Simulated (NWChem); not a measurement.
# Single-point calculation of ZnH₂S

- system: ZnH₂S, SMILES [SH][ZnH]
- method: CAM-B3LYP/3-21G, RKS, dispersion D3(BJ) (NWChem 7.3.0)

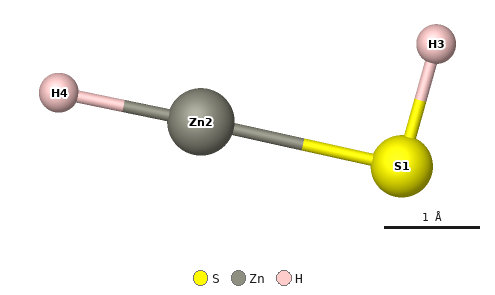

The input geometry (ball-and-stick view, seen on its broad side; atoms are numbered from 1 in the order of the input). Sticks mark near contacts.

**Summary**

```json
{"quantity": "outcome", "value": "converged"}
{"quantity": "total energy", "value": "−2168.041343 hartree"}
{"quantity": "dispersion energy", "value": "−0.002007 hartree"}
{"quantity": "basis functions", "value": "44"}
{"quantity": "dipole moment", "value": "1.98 D"}
{"quantity": "hardware", "value": "1 thread of Intel Xeon (Sapphire Rapids), 16 GiB of memory available, shared host"}
{"quantity": "wall time", "value": "4.5 s"}
{"quantity": "peak memory", "value": "0.12 GiB"}
```

**Input**
```
start sp
title "H2SZn"
memory stack 880 mb heap 220 mb global 1100 mb

geometry units angstrom noautosym nocenter noautoz
 S     -0.092800    -1.453720     0.313980
 Zn    -0.354500     0.578680    -0.406920
 H      1.005200    -1.129730     1.019870
 H     -0.557900     2.004780    -0.926920
end

basis spherical bse
 * library 3-21G
end

dft
 xc xcamb88 1.00 lyp 0.81 vwn_5 0.19 hfexch 1.00
 cam 0.33 cam_alpha 0.19 cam_beta 0.46
 disp vdw 4
 grid fine
 convergence energy 1e-08
 direct
 iterations 100
 mulliken
 noprint "final vectors analysis"
end

task dft energy
```

Run as:
```bash
nwchem sp.nw > sp.out
```

**Output**
```
Northwest Computational Chemistry Package (NWChem) 7.3.0
             --------------------------------------------------------

           Job information
           ---------------

    nwchem branch   = 7.3.0
    use scalapack   = T
    input           = sp.nw
    prefix          = sp.
    data base       = ./sp.db
    status          = startup
    nproc           =        1

           Memory information
           ------------------

    heap     =     28835836 doubles =      220.0 Mbytes
    stack    =    115343361 doubles =      880.0 Mbytes
    global   =    144179200 doubles =     1100.0 Mbytes (distinct from heap & stack)
    total    =    288358397 doubles =     2200.0 Mbytes
    verify   = yes
    hardfail = no

           Directory information
           ---------------------

  0 permanent = .
  0 scratch   = .

                                NWChem Input Module
                                -------------------

                                       H2SZn
                                       -----

 Scaling coordinates for geometry "geometry" by  1.889725989
 (inverse scale =  0.529177249)

                             Geometry "geometry" -> ""
                             -------------------------

 Output coordinates in angstroms (scale by  1.889725989 to convert to a.u.)

  No.       Tag          Charge          X              Y              Z
 ---- ---------------- ---------- -------------- -------------- --------------
    1 S                   16.0000    -0.09280000    -1.45372000     0.31398000
    2 Zn                  30.0000    -0.35450000     0.57868000    -0.40692000
    3 H                    1.0000     1.00520000    -1.12973000     1.01987000
    4 H                    1.0000    -0.55790000     2.00478000    -0.92692000

      Atomic Mass
      -----------

      S                 31.972070
      Zn                63.929100
      H                  1.007825

 Effective nuclear repulsion energy (a.u.)     142.0954669153

            Nuclear Dipole moment (a.u.)
            ----------------------------
        X                 Y               Z
 ---------------- ---------------- ----------------
   -22.0578266017    -9.4941156474   -13.3999902932

            XYZ format geometry
            -------------------
     4
 geometry
 S                    -0.09280000    -1.45372000     0.31398000
 Zn                   -0.35450000     0.57868000    -0.40692000
 H                     1.00520000    -1.12973000     1.01987000
 H                    -0.55790000     2.00478000    -0.92692000

 ==============================================================================
                                internuclear distances
 ------------------------------------------------------------------------------
       center one      |      center two      | atomic units |  angstroms
 ------------------------------------------------------------------------------
    2 Zn               |   1 S                |     4.10503  |     2.17229
    3 H                |   1 S                |     2.54156  |     1.34494
    4 H                |   2 Zn               |     2.89414  |     1.53151
 ------------------------------------------------------------------------------
                         number of included internuclear distances:          3
 ==============================================================================

 ==============================================================================
                                 internuclear angles
 ------------------------------------------------------------------------------
        center 1       |       center 2       |       center 3       |  degrees
 ------------------------------------------------------------------------------
    2 Zn               |   1 S                |   3 H                |    92.70
    1 S                |   2 Zn               |   4 H                |   179.13
 ------------------------------------------------------------------------------
                            number of included internuclear angles:          2
 ==============================================================================

 Summary of "ao basis" -> "" (spherical)
 ------------------------------------------------------------------------------
       Tag                 Description            Shells   Functions and Types
 ---------------- ------------------------------  ------  ---------------------
 *                           3-21G                    on all atoms

                                 NWChem DFT Module
                                 -----------------

                                       H2SZn

                      Basis "ao basis" -> "ao basis" (spherical)
                      -----
  [basis functions not shown]

 Summary of "ao basis" -> "ao basis" (spherical)
 ------------------------------------------------------------------------------
       Tag                 Description            Shells   Functions and Types
 ---------------- ------------------------------  ------  ---------------------
 S                           3-21G                   7       13   4s3p
 Zn                          3-21G                  11       27   5s4p2d
 H                           3-21G                   2        2   2s

 Summary of "ao basis" -> "ao basis" (spherical)
 ------------------------------------------------------------------------------
       Tag                 Description            Shells   Functions and Types
 ---------------- ------------------------------  ------  ---------------------
 S                           3-21G                   7       13   4s3p
 Zn                          3-21G                  11       27   5s4p2d
 H                           3-21G                   2        2   2s

  int_init: cando_txs set to always be  F
  Caching 1-el integrals
  itol2e modified to match energy
  convergence criterion.
  tol_rho modified to match energy
  convergence criterion.

            General Information
            -------------------
          SCF calculation type: DFT
          Wavefunction type:  closed shell.
          No. of atoms     :     4
          No. of electrons :    48
           Alpha electrons :    24
            Beta electrons :    24
          Charge           :     0
          Spin multiplicity:     1
          Use of symmetry is: off; symmetry adaption is: off
          Maximum number of iterations: 100
          This is a Direct SCF calculation.
          AO basis - number of functions:    44
                     number of shells:    22
          Convergence on energy requested:  1.00D-08
          Convergence on density requested:  1.00D-05
          Convergence on gradient requested:  5.00D-04

              XC Information
              --------------
                     Hartree-Fock (Exact) Exchange  1.000
                   CAM-Becke88 Exchange Functional  1.000
                      VWN V Correlation Functional  0.190 local
              Lee-Yang-Parr Correlation Functional  0.810

           Range-Separation Parameters
           ---------------------------
           Alpha           :  0.19
           Beta            :  0.46
           Gamma           :  0.33
           Short-Range HF  :     F

             Grid Information
             ----------------
          Grid used for XC integration:  fine
          Radial quadrature: Mura-Knowles
          Angular quadrature: Lebedev.
          Tag              B.-S. Rad. Rad. Pts. Rad. Cut. Ang. Pts.
          ---              ---------- --------- --------- ---------
          S                   1.00      123          10.0       770
          Zn                  1.35      140           8.0       974
          H                   0.35       60          10.0       590
          Grid pruning is: on
          Number of quadrature shells:   383
          Spatial weights used:  Erf1

          Convergence Information
          -----------------------
          Convergence aids based upon iterative change in
          total energy or number of iterations.
          Levelshifting, if invoked, occurs when the
          HOMO/LUMO gap drops below (HL_TOL):  1.00D-02
          DIIS, if invoked, will attempt to extrapolate
          using up to (NFOCK): 10 stored Fock matrices.

                    Damping( 0%)  Levelshifting(0.5)       DIIS
                  --------------- ------------------- ---------------
          dE  on:    start            ASAP                start
          dE off:    2 iters        100 iters           100 iters

      Screening Tolerance Information
      -------------------------------
          Density screening/tol_rho:  1.00D-11
          AO Gaussian exp screening on grid/accAOfunc:  18
          CD Gaussian exp screening on grid/accCDfunc:  20
          XC Gaussian exp screening on grid/accXCfunc:  20
          Schwarz screening/accCoul:  1.00D-09

      Dispersion Parameters
      ---------------------

           DFT-D3BJ Model
          s6 scale factor  :        1.000000000000
          s8 scale factor  :        2.067400000000
          a1 parameter     :        0.370800000000
          a2 parameter     :        5.474300000000
              vdW contrib  :       -0.002006516217

      Superposition of Atomic Density Guess
      -------------------------------------

 Sum of atomic energies:       -2165.47681755

      Non-variational initial energy
      ------------------------------

 Total energy =   -2165.826847
 1-e energy   =   -3308.754773
 2-e energy   =    1000.832459
 HOMO         =      -0.325086
 LUMO         =       0.023451

   Time after variat. SCF:      0.1

     ---------------------------------------------
      Total Density - Mulliken Population Analysis
     ---------------------------------------------

    Atom       Charge   Shell Charges
 -----------   ------   -------------------------------------------------------
    1 S   16    16.82   2.00  1.96  5.89  1.01  2.60  0.91  2.43
    2 Zn  30    29.30   2.00  2.00  6.00  2.00  5.97  0.72  0.38  0.28  0.03  5.04  4.89
    3 H    1     0.75   0.34  0.41
    4 H    1     1.13   0.38  0.75
   Time prior to 1st pass:      0.1

 Grid_pts file          = ./sp.gridpts.0
 Record size in doubles =  12289        No. of grid_pts per rec  =   3070
 Max. records in memory =    135        Max. recs in file   = *********

           Memory utilization after 1st SCF pass:
           Heap Space remaining (MW):        0.00                  46
          Stack Space remaining (MW):      115.34           115342980

   convergence    iter        energy       DeltaE   RMS-Dens  Diis-err    time
 ---------------- ----- ----------------- --------- --------- ---------  ------
 d= 0,ls=0.0,diis     1  -2167.9891527807 -2.31D+03  2.27D-02  2.65D-01     0.6
 d= 0,ls=0.0,diis     2  -2168.0316592902 -4.25D-02  6.93D-03  5.21D-02     1.0
 d= 0,ls=0.0,diis     3  -2168.0397217707 -8.06D-03  2.42D-03  1.21D-02     1.5
 d= 0,ls=0.0,diis     4  -2168.0412969960 -1.58D-03  5.17D-04  3.14D-04     2.0
 d= 0,ls=0.0,diis     5  -2168.0413326609 -3.57D-05  2.27D-04  2.02D-04     2.4
  Resetting Diis
 d= 0,ls=0.0,diis     6  -2168.0413429711 -1.03D-05  4.14D-05  3.98D-07     2.9
 d= 0,ls=0.0,diis     7  -2168.0413431401 -1.69D-07  7.82D-06  2.82D-08     3.4
 d= 0,ls=0.0,diis     8  -2168.0413431469 -6.77D-09  1.83D-06  2.52D-08     3.8

         Total DFT energy =    -2168.041343146914
      One electron energy =    -3305.787831513137
           Coulomb energy =     1093.313329574853
    Exchange-Corr. energy =      -97.660301607710
 Nuclear repulsion energy =      142.095466915297

    Dispersion correction =       -0.002006516217

 Numeric. integr. density =       48.000000976356

     Total iterative time =      3.7s

     ---------------------------------------------
      Total Density - Mulliken Population Analysis
     ---------------------------------------------

    Atom       Charge   Shell Charges
 -----------   ------   -------------------------------------------------------
    1 S   16    16.34   2.00  1.96  5.88  1.03  2.51  0.92  2.04
    2 Zn  30    29.69   2.00  2.00  6.00  2.00  5.97  1.02  0.78  0.10  0.03  5.05  4.75
    3 H    1     0.93   0.44  0.49
    4 H    1     1.05   0.41  0.64

     -------------------------------------------
      Total Density - Lowdin Population Analysis
     -------------------------------------------

    Atom       Charge   Shell Charges
 -----------   ------   -------------------------------------------------------
    1 S   16    16.21   2.00  1.95  5.81  0.93  2.40  0.77  2.34
    2 Zn  30    29.82   2.00  2.00  6.00  1.98  5.93  0.76  0.76  0.33  0.25  5.03  4.79
    3 H    1     0.91   0.43  0.48
    4 H    1     1.06   0.42  0.64

 center of mass
 --------------
 x =  -0.48593848 y =  -0.16601351 z =  -0.30650686

 moments of inertia (a.u.)
 ------------------
         380.788083186117          47.441781498180         -20.572208997558
          47.441781498180          58.002531751112         121.688749426932
         -20.572208997558         121.688749426932         345.401871907971

     Multipole analysis of the density
     ---------------------------------

     L   x y z        total         alpha         beta         nuclear
     -   - - -        -----         -----         ----         -------
     0   0 0 0     -0.000000    -24.000000    -24.000000     48.000000

     1   1 0 0      0.298097     11.177962     11.177962    -22.057827
     1   0 1 0      0.719020      5.106568      5.106568     -9.494116
     1   0 0 1      0.026284      6.713137      6.713137    -13.399990

     2   2 0 0    -20.506853    -19.591003    -19.591003     18.675154
     2   1 1 0     -0.352569     10.983023     10.983023    -22.318615
     2   1 0 1      1.372874     -8.962041     -8.962041     19.296956
     2   0 2 0    -28.092186   -101.812816   -101.812816    175.533447
     2   0 1 1      1.267263     31.662192     31.662192    -62.057122
     2   0 0 2    -21.628021    -25.891342    -25.891342     30.154664

 Task  times  cpu:        3.8s     wall:        3.8s
 Total times  cpu:        3.8s     wall:        3.8s
```

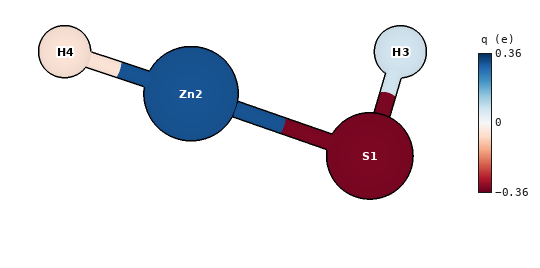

Mulliken charges, as the colour of each atom (ball-and-stick view, seen at a tilt; atoms are numbered from 1 in the order of the input). By element: S −0.34, Zn +0.31 and H −0.05 to +0.07 e.
